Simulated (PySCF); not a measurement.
# Run report: CH8Ge2OS, excited-state calculation

The run: excited-state calculation of CH8Ge2OS, SMILES C[S][GeH2][O][GeH3]. Method and program: TDDFT PBE0/def2-SVPD, vertical, gas phase, core orbitals frozen in the response (PySCF 2.14.0).

The geometry comes from this level: GFN2-xTB.

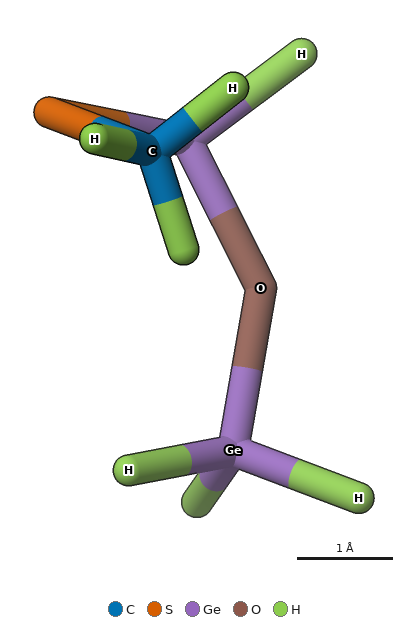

**Figure 1.** The input geometry (stick view, seen at an oblique angle). Sticks mark near contacts. Bond lengths as drawn: C–H 1.08 to 1.09 Å, C–S 1.83 Å, Ge–H 1.50 to 1.51 Å, Ge–O 1.74 to 1.76 Å and Ge–S 2.20 Å.

Input file:
```
{"job": {"kind": "uv", "xc": "PBE0", "basis": "def2-SVPD", "nstates": 6, "ntriplets": 2}, "charge": 0, "multiplicity": 1}
C      2.123653     0.332387    -0.811131
S      1.476628    -1.343696    -1.150164
Ge    -0.028513    -1.461305     0.448611
O     -1.036360    -0.024834     0.414602
Ge    -2.053533     0.953663    -0.610258
H      1.329043     1.064360    -0.937932
H      2.912333     0.507017    -1.534924
H      2.525858     0.378778     0.197179
H     -0.895831    -2.683885     0.262335
H      0.537263    -1.344789     1.846814
H     -2.157157     2.226260     0.169740
H     -3.363334     0.244914    -0.768411
H     -1.374439     1.151615    -1.937151
```

The first line tells a small driver script what to run in PySCF; the rest is the geometry in Å.

Run as:
```bash
OMP_NUM_THREADS=1 python <driver script> task.json out
```

Output:
```
coarse grid: 51288 points
cycle   1  E = -4668.7176264627  dE = -8.419e-01  |g| = 9.434e-01  |ddm| = 4.580e+00
cycle   2  E = -4668.2796227219  dE =  4.380e-01  |g| = 1.749e+00  |ddm| = 3.366e+00
cycle   3  E = -4668.8541766967  dE = -5.746e-01  |g| = 2.466e-01  |ddm| = 2.525e+00
cycle   4  E = -4668.8655412543  dE = -1.136e-02  |g| = 5.478e-02  |ddm| = 4.304e-01
cycle   5  E = -4668.8660187928  dE = -4.775e-04  |g| = 1.182e-02  |ddm| = 9.233e-02
cycle   6  E = -4668.8660537794  dE = -3.499e-05  |g| = 3.168e-03  |ddm| = 2.349e-02
cycle   7  E = -4668.8660556976  dE = -1.918e-06  |g| = 6.314e-04  |ddm| = 4.901e-03
final grid: 103216 points
cycle   8  E = -4668.8660483302  dE = -1.939e-07  |g| = 5.855e-04  |ddm| = 8.125e-03
cycle   9  E = -4668.8660483261  dE =  4.058e-09  |g| = 6.130e-04  |ddm| = 1.423e-03
cycle  10  E = -4668.8660483884  dE = -6.224e-08  |g| = 9.694e-05  |ddm| = 6.833e-04
cycle  11  E = -4668.8660483907  dE = -2.343e-09  |g| = 2.327e-05  |ddm| = 1.760e-04
cycle  12  E = -4668.8660483908  dE = -1.055e-10  |g| = 7.839e-06  |ddm| = 4.085e-05
```

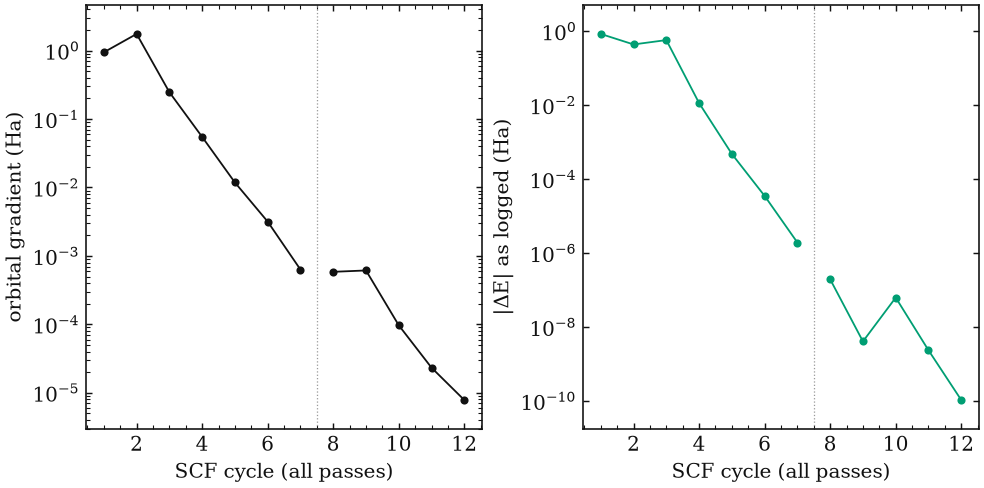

**Figure 2.** Convergence of the self-consistent field: orbital gradient and size of the energy change against the SCF cycle. The dotted line marks the change from a coarse to the final integration grid. The first 7 cycles use a coarse grid, the final grid takes over at cycle 8, and the field converges after 12 cycles in all.

```
converged SCF energy = -4668.8660483908

Static polarisability (au): isotropic 95.864, principal 85.185 96.699 105.710

Singlet excitations
state   eV       nm        f      main configurations
  1   5.4821    226.2   0.01004   H->L 0.75, H->L+1 0.15
  2   5.9378    208.8   0.01828   H->L+1 0.74, H->L 0.13
  3   6.2065    199.8   0.03259   H->L+3 0.77, H->L+2 0.08
  4   6.4299    192.8   0.00243   H->L+2 0.74, H->L+4 0.09
  5   6.5067    190.5   0.00383   H-1->L 0.86, H-2->L 0.09
  6   6.6673    186.0   0.00277   H-2->L 0.86, H-1->L 0.09

Triplet excitations (Tamm-Dancoff, eV): 5.1055 5.4365
```

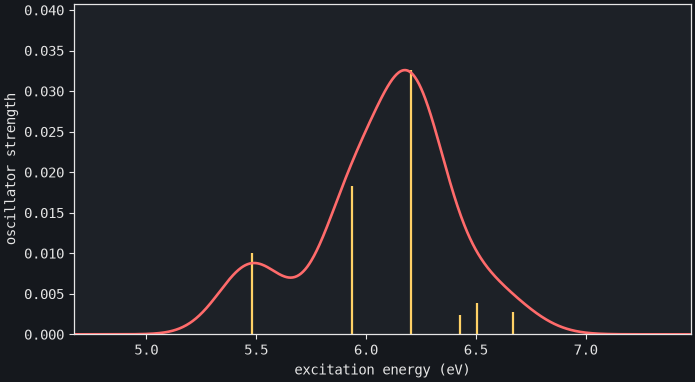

**Figure 3.** Computed excitations as sticks (degenerate states added up, dark ones marked on the axis), with a Gaussian envelope of 0.35 eV full width at half maximum, scaled to the tallest. Of the 6 states the lowest lies at 5.48 eV (f = 0.010); the strongest line is at 6.21 eV, or 200 nm (f = 0.033).

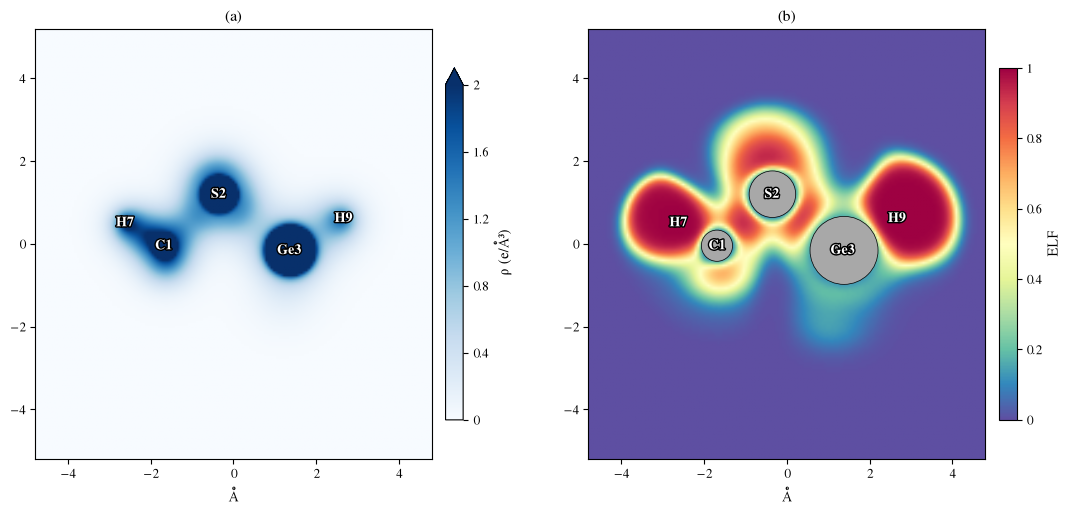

**Figure 4.** (a) electron density; (b) ELF on the plane of atoms S2, C1 and H7. Grey discs, where drawn, cover atomic cores.

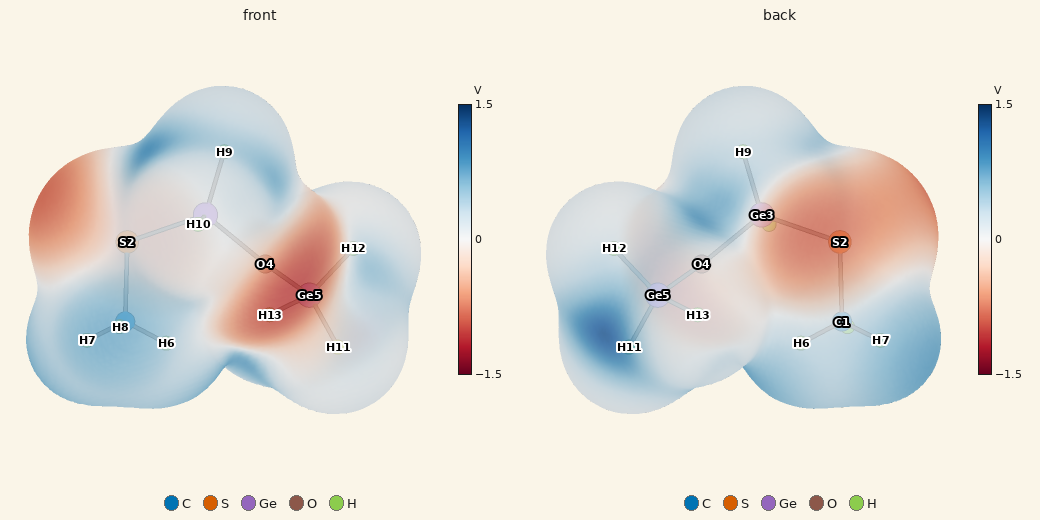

**Figure 5.** The molecular electrostatic potential painted on the density surface at 0.001 e/bohr³, seen at a tilt and from behind; the colour scale runs from red (negative) to blue (positive).

Key numbers:

- outcome: converged
- total energy: −4668.866048 hartree
- HOMO: −7.00 eV
- LUMO: −0.28 eV
- dipole moment: 0.99 D
- mean polarisability: 95.86 a.u.
- lowest singlet excitation: 5.48 eV
- hardware: 1 CPU thread, shared host
- wall time: 45 s
- peak memory: 0.86 GiB

Spin–orbit coupling is left out, which matters for the heavy atoms.

Hardware used: one thread of Arm Neoverse V1. The machine was shared with other jobs.
